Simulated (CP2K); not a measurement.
**C3H5N (isocyanoethane): PBE/cc-pVDZ**

What is the vertical ionisation energy of C3H5N (isocyanoethane) at PBE/cc-pVDZ? 

Program for the calculation: CP2K 2026.2.

2 further runs of the same task are left out: 2 that didn't finish.

## 1. The molecule

C3H5N: 9 atoms, total charge 0, spin state singlet. As SMILES, `[C-]#[N+]CC`. Geometry: relaxed at PBE0-D4/def2-TZVP.

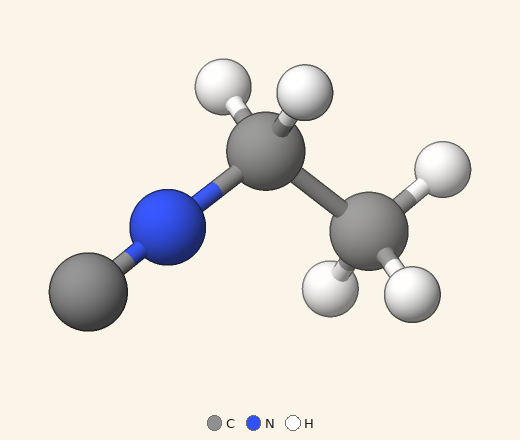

The structure, seen from a chosen angle (carbon grey, nitrogen blue, hydrogen white).

## 2. The energy at PBE/cc-pVDZ

Contents of molecule.xyz:

```xyz
9

C      1.232650     0.046730    -2.266050
N      0.858980     0.253530    -1.182610
C      0.382160     0.480090     0.131970
C     -0.724640    -0.489270     0.504440
H      1.227830     0.386240     0.818170
H      0.029280     1.513070     0.189220
H     -0.368360    -1.519080     0.457970
H     -1.572560    -0.386940    -0.173920
H     -1.065320    -0.284360     1.520790
```

Contents of job.inp:

```
&GLOBAL
 PROJECT job
 RUN_TYPE ENERGY
 PRINT_LEVEL MEDIUM
&END GLOBAL

&FORCE_EVAL
 METHOD QUICKSTEP
 &DFT
  BASIS_SET_FILE_NAME ./cc_pvdz.basis
  POTENTIAL_FILE_NAME POTENTIAL
  &QS
   METHOD GAPW
   EPS_DEFAULT 1.0E-10
  &END QS
  &MGRID
   CUTOFF 280
   REL_CUTOFF 50
   NGRIDS 4
  &END MGRID
  &POISSON
   PERIODIC NONE
   POISSON_SOLVER MULTIPOLE
  &END POISSON
  &SCF
   SCF_GUESS ATOMIC
   EPS_SCF 1.0E-07
   MAX_SCF 80
   ADDED_MOS 5
   &DIAGONALIZATION
    ALGORITHM STANDARD
   &END DIAGONALIZATION
   &MIXING
    METHOD BROYDEN_MIXING
    ALPHA 0.3
    NBUFFER 4
   &END MIXING
  &END SCF
  &XC
   &XC_FUNCTIONAL
    &GGA_X_PBE
    &END GGA_X_PBE
    &GGA_C_PBE
    &END GGA_C_PBE
   &END XC_FUNCTIONAL
  &END XC
  &PRINT
   &MOMENTS
    PERIODIC F
    REFERENCE COM
    MAX_MOMENT 1
   &END MOMENTS
   &MO ON
    ENERGIES T
    OCCUPATION_NUMBERS T
    NDIGITS 6
    &EACH
     QS_SCF 0
    &END EACH
    ADD_LAST NUMERIC
   &END MO
   &LOWDIN ON
   &END LOWDIN
   &HIRSHFELD OFF
   &END HIRSHFELD
   &MO_MOLDEN ON
    NDIGITS 8
   &END MO_MOLDEN
  &END PRINT
 &END DFT
 &SUBSYS
  &CELL
   ABC 9.8 10 10.8
   PERIODIC NONE
  &END CELL
  &TOPOLOGY
   COORD_FILE_NAME molecule.xyz
   COORD_FILE_FORMAT XYZ
   &CENTER_COORDINATES
   &END CENTER_COORDINATES
  &END TOPOLOGY
  &KIND C
   BASIS_SET cc-pVDZ
   POTENTIAL ALL
   LEBEDEV_GRID 194
   RADIAL_GRID 100
  &END KIND
  &KIND N
   BASIS_SET cc-pVDZ
   POTENTIAL ALL
   LEBEDEV_GRID 194
   RADIAL_GRID 100
  &END KIND
  &KIND H
   BASIS_SET cc-pVDZ
   POTENTIAL ALL
   LEBEDEV_GRID 194
   RADIAL_GRID 100
  &END KIND
 &END SUBSYS
&END FORCE_EVAL
```

Launch:

```
$ OMP_NUM_THREADS=1 cp2k.psmp job.inp > job.out
```

Log:

```text
CP2K| version string:                                       CP2K version 2026.2
[...]
 GLOBAL| Method name                                                        CP2K
[...]
 GLOBAL| Run type                                                         ENERGY
[...]
 DFT| Spin restricted Kohn-Sham (RKS) calculation                            RKS
 DFT| Multiplicity                                                             1
[...]
 DFT| Charge                                                                   0
[...]
 FUNCTIONAL| GGA_X_PBE:
[...]
 FUNCTIONAL| GGA_C_PBE:
[...]
 QS| Method:                                                                GAPW
[...]
 QS| Density cutoff [a.u.]:                                                140.0
[...]
 QS| Relative density cutoff [a.u.]:                                        25.0
[...]
                             - Atoms:                                          9
[...]
                             - Spherical basis functions:                     81
[...]
 Number of electrons:                                                         30
[...]
     1 NoMix/Diag. 0.30E+00    1.0     0.95159325      -172.3996080945 -1.72E+02
[...]
    30 Broy./Diag. 0.30E+00    1.1     0.00000008      -171.8078198035 -7.90E-08
  *** SCF run converged in    30 steps ***
[...]
  Overlap energy of the core charge distribution:               0.00002707240861
  Self energy of the core charge distribution:               -142.19018639468518
  Core Hamiltonian energy:                                    -26.91776859236884
  Hartree energy:                                              54.93835899298686
  Exchange-correlation energy:                                 -9.86301140417396
[...]
                     Mulliken Population Analysis
 #  Atom  Element  Kind  Atomic population                           Net charge
       1     C        1          6.238587                             -0.238587
       2     N        2          7.009879                             -0.009879
       3     C        1          5.963874                              0.036126
       4     C        1          6.055179                             -0.055179
       5     H        3          0.938324                              0.061676
       6     H        3          0.938864                              0.061136
       7     H        3          0.947955                              0.052045
       8     H        3          0.947224                              0.052776
       9     H        3          0.960114                              0.039886
 # Total charge                             30.000000                  0.000000
[...]
  Dipole moment [Debye]
    X= -0.1465641E+01 Y=  0.4925882E+00 Z=  0.3678349E+01  Total=      3.9901126
 ENERGY| Total FORCE_EVAL ( QS ) energy [hartree]           -171.807819803499513
[...]
```

It took 34 s on 1 thread of Arm Neoverse V1, shared host; peak memory 0.87 GiB.

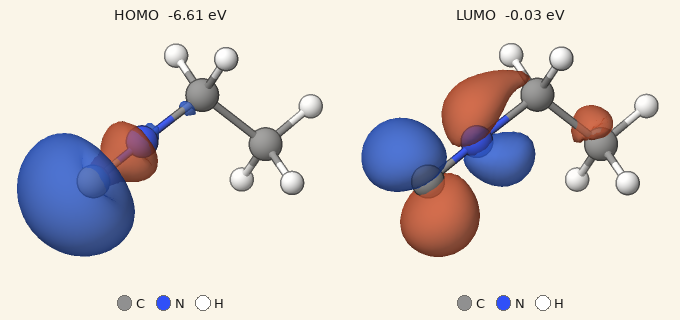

Frontier orbitals of this run, surfaces at ±0.2 Å^-3/2.

## 3. The doublet cation at the same level

Contents of mol.inp:

```
&GLOBAL
  PROJECT mol
  RUN_TYPE ENERGY
  PRINT_LEVEL MEDIUM
&END GLOBAL
&FORCE_EVAL
  METHOD Quickstep
  &DFT
    BASIS_SET_FILE_NAME ./cc_pvdz.basis
    POTENTIAL_FILE_NAME POTENTIAL
    CHARGE 1
    MULTIPLICITY 2
    UKS T
    &QS
      METHOD GAPW
      EPS_DEFAULT 1.0E-10
    &END QS
    &MGRID
      CUTOFF 280
      REL_CUTOFF 50
      NGRIDS 4
    &END MGRID
    &POISSON
      PERIODIC NONE
      POISSON_SOLVER MULTIPOLE
    &END POISSON
    &SCF
      SCF_GUESS ATOMIC
      EPS_SCF 1.0E-06
      MAX_SCF 50
      &OT
        MINIMIZER DIIS
        PRECONDITIONER FULL_ALL
      &END OT
      &OUTER_SCF
        EPS_SCF 1.0E-06
        MAX_SCF 8
      &END OUTER_SCF
    &END SCF
    &XC
      &XC_FUNCTIONAL
        &GGA_X_PBE
        &END GGA_X_PBE
        &GGA_C_PBE
        &END GGA_C_PBE
      &END XC_FUNCTIONAL
    &END XC
    &PRINT
      &MOMENTS
        PERIODIC F
        REFERENCE COM
        MAX_MOMENT 1
      &END MOMENTS
      &MO_CUBES
        NLUMO 5
        NHOMO -1
        WRITE_CUBE F
      &END MO_CUBES
      &LOWDIN ON
      &END LOWDIN
      &HIRSHFELD OFF
      &END HIRSHFELD
    &END PRINT
  &END DFT
  &SUBSYS
    &CELL
      ABC 9.8 10 10.8
      PERIODIC NONE
    &END CELL
    &COORD
      C      1.232650     0.046730    -2.266050
      N      0.858980     0.253530    -1.182610
      C      0.382160     0.480090     0.131970
      C     -0.724640    -0.489270     0.504440
      H      1.227830     0.386240     0.818170
      H      0.029280     1.513070     0.189220
      H     -0.368360    -1.519080     0.457970
      H     -1.572560    -0.386940    -0.173920
      H     -1.065320    -0.284360     1.520790
    &END COORD
    &TOPOLOGY
      &CENTER_COORDINATES
      &END CENTER_COORDINATES
    &END TOPOLOGY
    &KIND C
      BASIS_SET cc-pVDZ
      POTENTIAL ALL
      LEBEDEV_GRID 194
      RADIAL_GRID 100
    &END KIND
    &KIND N
      BASIS_SET cc-pVDZ
      POTENTIAL ALL
      LEBEDEV_GRID 194
      RADIAL_GRID 100
    &END KIND
    &KIND H
      BASIS_SET cc-pVDZ
      POTENTIAL ALL
      LEBEDEV_GRID 194
      RADIAL_GRID 100
    &END KIND
  &END SUBSYS
&END FORCE_EVAL
```

Launch:

```
$ OMP_NUM_THREADS=1 cp2k.psmp mol.inp > mol.out
```

Log (excerpt; [...] marks lines left out):

```text
CP2K| version string:                                       CP2K version 2026.2
[...]
 GLOBAL| Method name                                                        CP2K
[...]
 GLOBAL| Run type                                                         ENERGY
[...]
 DFT| Spin unrestricted (spin-polarized) Kohn-Sham calculation               UKS
 DFT| Multiplicity                                                             2
[...]
 DFT| Charge                                                                   1
[...]
 FUNCTIONAL| GGA_X_PBE:
[...]
 FUNCTIONAL| GGA_C_PBE:
[...]
 QS| Method:                                                                GAPW
[...]
 QS| Density cutoff [a.u.]:                                                140.0
[...]
 QS| Relative density cutoff [a.u.]:                                        25.0
[...]
                             - Atoms:                                          9
[...]
                             - Spherical basis functions:                     81
[...]
 Number of electrons:                                                         15
[...]
     1 OT DIIS     0.15E+00    1.8     0.27272566      -154.4805555120 -1.54E+02
[...]
    20 OT DIIS     0.15E+00    1.9     0.00000085      -171.4138798101 -1.68E-09
  *** SCF run converged in    20 steps ***
[...]
  Overlap energy of the core charge distribution:               0.00002707240861
  Self energy of the core charge distribution:               -142.19018639468518
  Core Hamiltonian energy:                                    -27.26882366597161
  Hartree energy:                                              55.32782800607535
  Exchange-correlation energy:                                 -9.51822530451085
[...]
                     Mulliken Population Analysis
 #  Atom  Element  Kind  Atomic population (alpha,beta) Net charge  Spin moment
       1     C        1         3.305273     2.435801     0.258926     0.869472
       2     N        2         3.412839     3.483331     0.103830    -0.070492
       3     C        1         3.007041     2.967022     0.025936     0.040019
       4     C        1         3.052060     3.004050    -0.056110     0.048010
       5     H        3         0.438012     0.401615     0.160373     0.036396
[...]
  Dipole moment [Debye]
    X=  0.3078459E+00 Y=  0.1548124E+00 Z=  0.3129449E+00  Total=      0.4654788
[...]
 HOMO - LUMO gap [eV] :    0.130720
 ENERGY| Total FORCE_EVAL ( QS ) energy [hartree]           -171.413879810128321
[...]
```

Run time: 2.3 min. Hardware: 1 thread of Arm Neoverse V1, shared host; peak memory 0.76 GiB.

## 4. What came out

At PBE/cc-pVDZ:

```
                                          quantity          value
                       singlet C3H5N: total energy  -171.80782 Eh
                      singlet C3H5N: dipole moment         3.99 D
                        singlet C3H5N: HOMO energy       -6.61 eV
                        singlet C3H5N: LUMO energy       -0.03 eV
                      singlet C3H5N: HOMO–LUMO gap        6.58 eV
                      doublet cation: total energy  -171.41388 Eh
doublet cation: HOMO energy (highest over α and β)      -14.35 eV
 doublet cation: LUMO energy (lowest over α and β)      -14.22 eV
                              doublet cation: ⟨S²⟩          0.761
vertical ionisation energy (to the doublet cation)      10.720 eV
```

What this shows: Removing an electron at fixed nuclei costs 10.72 eV (1034 kJ/mol). −ε(HOMO) before ionisation, 6.61 eV, is 4.11 eV below this ionisation energy.
